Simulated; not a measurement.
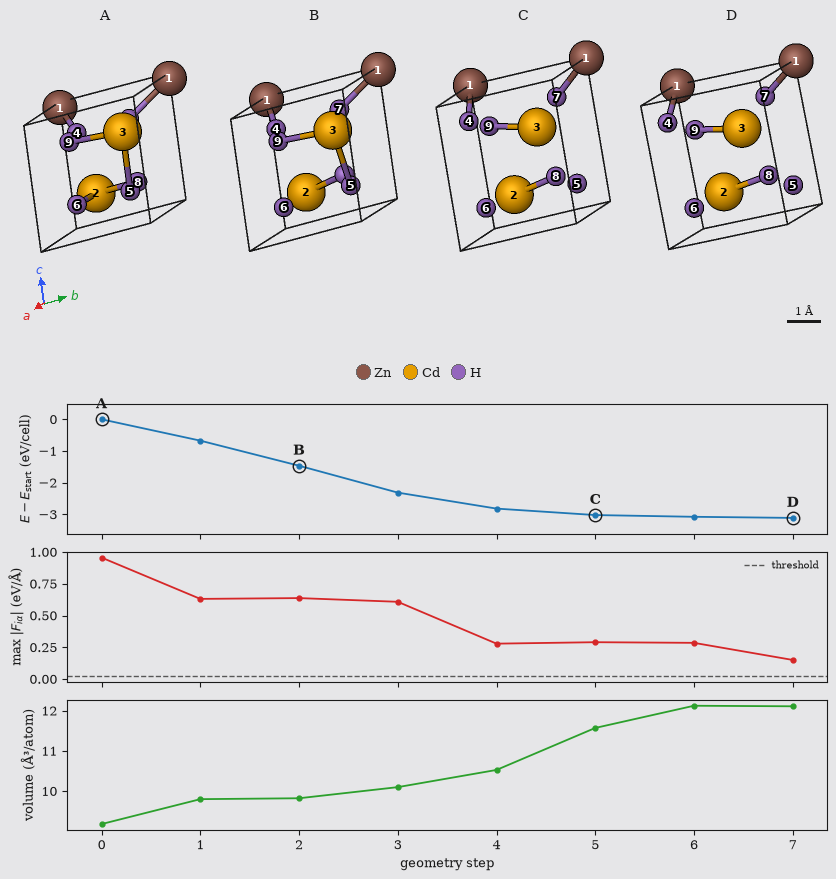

Frames of a relaxation of solid ZnCd2H6 (a generated structure, set up in P1) (coarse preliminary run), marked on the history of the run. A ball-and-stick model of the cell of the calculation, reduced to other axes, seen slightly off an axis. Lengths and directions refer to the drawn axes.

Level of theory: DFT PBE, scalar-relativistic, plane waves, PAW.

The input:
```yaml
crystal:
  lattice:
    - [-0.049462116, 3.4702688613, 3.4397320591]
    - [3.4432990105, -0.0224309752, 3.4127009182]
    - [3.4421972478, 3.4421359577, -0.0213292124]
  atoms:
    - { symbol: Zn, position: [-0.0395680788, 0.0231425954, 0.0076534683] }
    - { symbol: Cd, position: [0.2542407518, 0.2220609695, 0.2913616811] }
    - { symbol: Cd, position: [0.7263665414, 0.7432669077, 0.7750570129] }
    - { symbol: H, position: [0.760898672, 0.2832621466, 0.2131039528] }
    - { symbol: H, position: [0.2577213216, 0.7236729502, 0.7658857085] }
    - { symbol: H, position: [0.2594280797, 0.7128841761, 0.2761412512] }
    - { symbol: H, position: [0.7627688518, 0.2843145142, 0.6937043964] }
    - { symbol: H, position: [0.2652668279, 0.2908724206, 0.6931791982] }
    - { symbol: H, position: [0.7528770326, 0.7165233198, 0.2839133306] }
basis:
  ecutwfc: 420
kpoints:
  mp_grid: { grid: [6, 6, 6] }
hamiltonian:
  xc: pbe
scf:
  occupations: { method: gaussian, width: 0.2 }
  lower_state_search: "off"
output:
  forces: true
  stress: true
  eigenvalues: true
relax:
  adjacent_minimum: "off"
  f_tol: 0.025
  max_steps: 60
  cell: { stress_tol: 0.25 }
```

Run as
```bash
dft run input.yaml --threads 1 --pin off --max-ram 2048MiB --backend cpu --events-out ev --progress --plain --runs-dir out
```

> What happens along the run?

The run was cut off at its time limit before the relaxation converged, so the last structure is only a point on the way. The energy falls by 3.110 eV per cell of the calculation in 7 geometry steps. The largest force component goes from 0.96 to 0.15 eV/Å. The pressure goes from 3.90 to 0.28 GPa. The atom that moves furthest relative to the cell is H5 (0.97 Å roughly along [−2 3 0]). By element the largest moves are H 0.97 Å, Cd 0.35 Å, Zn 0.16 Å. The drawn cell changes as follows: a 4.848 → 5.224 Å (+7.8 %), b 4.868 → 5.308 Å (+9.0 %), c 4.886 → 5.536 Å (+13.3 %), α 60.5° → 64.6°, β 61.0° → 59.5°, γ 60.3° → 57.5°; the volume changes by +31.9 %. Among the contacts that change: Cd3–H7 2.358 → 3.520 Å, Cd2–H6 2.356 → 3.450 Å, Cd2–H5 2.374 → 3.328 Å, Cd2–H5 (another image) 2.507 → 1.802 Å. New bonds form: Cd2–H5 (2.51 → 1.80 Å), Cd3–H7 (2.53 → 1.84 Å). Among the angles between lasting bonds that change: Zn1–H4–Cd3 96.4° → 140.8°, H7–Zn1–H9 104.3° → 95.1°, H5–Zn1–H9 86.3° → 93.1°. The space group stays P1 (No. 1). The run took 5.4 min on 1 thread of Arm Neoverse V2, with other jobs on the host, peak memory 0.52 GiB. From step 0 to 2: H6 moves most (0.38 Å), volume +7.0 %, energy −1.464 eV per cell of the calculation. From step 2 to 5: H atoms move most (0.46 Å), volume +17.8 %, energy −1.556 eV per cell of the calculation. From step 5 to 7: H4 moves most (0.25 Å), volume +4.7 %, energy −89.9 meV per cell of the calculation.

```tsv
step	E − E(0), meV/atom	largest force component, eV/Å	pressure, GPa	volume, Å³/atom
0	0.00	0.9562	3.90	9.182
1	-74.80	0.6312	-0.18	9.801
2	-162.67	0.6375	1.00	9.823
3	-256.90	0.6083	1.81	10.100
4	-312.92	0.2789	2.87	10.527
5	-335.55	0.2903	0.07	11.571
6	-341.65	0.2853	0.47	12.123
7	-345.54	0.1506	0.28	12.110
```
